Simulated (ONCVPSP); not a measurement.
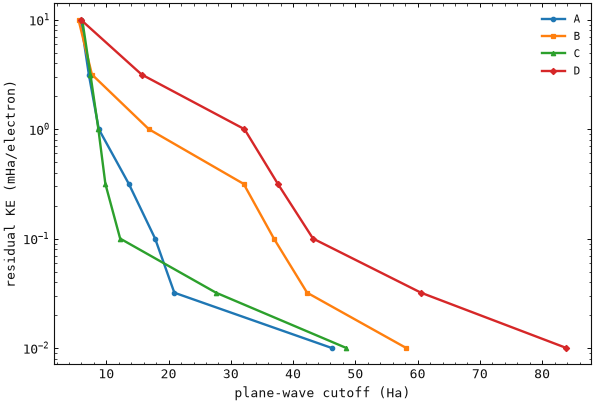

The residual kinetic energy of the 4s wave for 4 variants of one potential.

Base settings:

Ge (Z = 32), optimised norm-conserving Vanderbilt (ONCV), made with ONCVPSP 4.0.1 (Wu-Cohen, scalar-relativistic). Core [Ar], reference 3d10 4s2 4p2. Waves: 4s: rc 1.45 bohr, ncon 3, nbas 6, qcut 4.8 1/bohr, 2 projectors, debl 0.8 Ha; 4p: rc 1.95 bohr, ncon 5, nbas 8, qcut 3.8 1/bohr, 3 projectors, debl 0.4 Ha; 3d: rc 0.95 bohr, ncon 5, nbas 9, qcut 20.1 1/bohr, 2 projectors, debl 3 Ha; f scattering state at 0.42 Ha: rc 1.80 bohr, ncon 4, nbas 7, qcut 5.5 1/bohr, 2 projectors, debl 0.8 Ha. Local part: polynomial inside 0.70 bohr (lpopt 3, dvloc0 6 Ha). Core correction: none.

The variants differ in the qcut of the s channel: 2.80 1/bohr, 3.40 1/bohr, 4.60 1/bohr, 6.60 1/bohr. Which curve belongs to which value?

Answer. A: 6.60 1/bohr; B: 3.40 1/bohr; C: 4.60 1/bohr; D: 2.80 1/bohr.

Of the 5 potentials behind this page, the base run counted, 5 are unsound (ghost states, missed reference levels or an overlap that isn't positive definite).

Timing: 5 timed runs behind this needed 5.7 to 5.8 s of wall time each (median 5.8 s), on one thread (processor not recorded).
